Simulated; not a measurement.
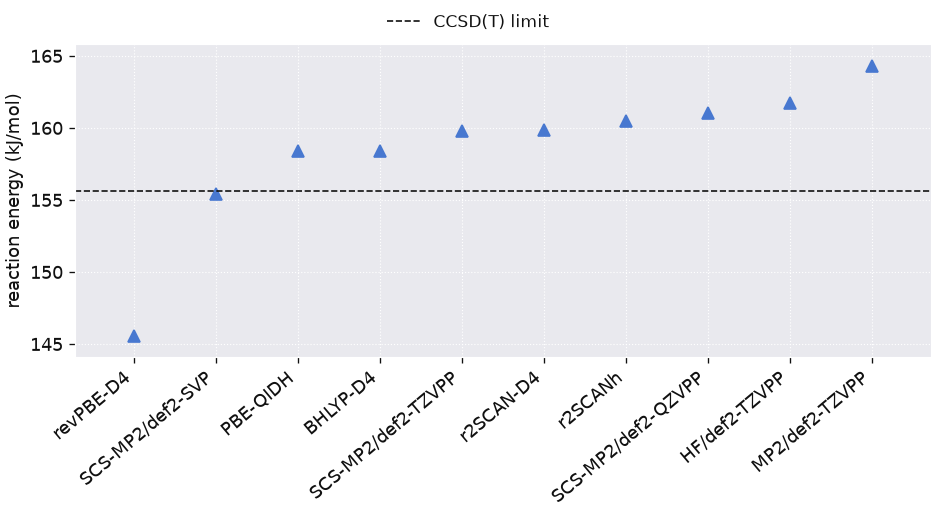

Electronic reaction energy of AlH₂SF ([F][AlH][SH]) + BH₃O (BO) → AlBH₃OF (O[BH][AlH][F]) + H₂S (S) (SMILES in brackets) at several levels (functionals in def2-TZVPP unless a basis is named), isolated molecules at PBE0-D4 triple-zeta geometries, minima by their frequencies, no zero-point or thermal terms. The line is frozen-core CCSD(T) at the basis limit (MP2 extrapolated from triple and quadruple zeta, plus CCSD(T) less MP2 in a smaller set). PBE-QIDH holds a correlation term that converges slowly with the basis, so part of the distance to the limit is basis error. No dispersion term is added to PBE-QIDH and r2SCANh. The distance of SCS-MP2/def2-SVP, SCS-MP2/def2-TZVPP, SCS-MP2/def2-QZVPP and MP2/def2-TZVPP to the limit includes basis error.

Q: What range do the values span, the line included?

A: From 145.6 kJ/mol (revPBE-D4) to 164.3 kJ/mol (MP2/def2-TZVPP).

Q: Give the values.

A:
| level | kJ/mol | less CCSD(T) limit |
| --- | --- | --- |
| revPBE-D4 | 145.6 | −10.0 |
| SCS-MP2/def2-SVP | 155.4 | −0.2 |
| PBE-QIDH | 158.4 | 2.8 |
| BHLYP-D4 | 158.4 | 2.8 |
| SCS-MP2/def2-TZVPP | 159.8 | 4.2 |
| r2SCAN-D4 | 159.9 | 4.3 |
| r2SCANh | 160.4 | 4.9 |
| SCS-MP2/def2-QZVPP | 161.0 | 5.4 |
| HF/def2-TZVPP | 161.7 | 6.1 |
| MP2/def2-TZVPP | 164.3 | 8.7 |
| CCSD(T) limit | 155.6 | 0.0 |

Note: one conformer of each flexible molecule.
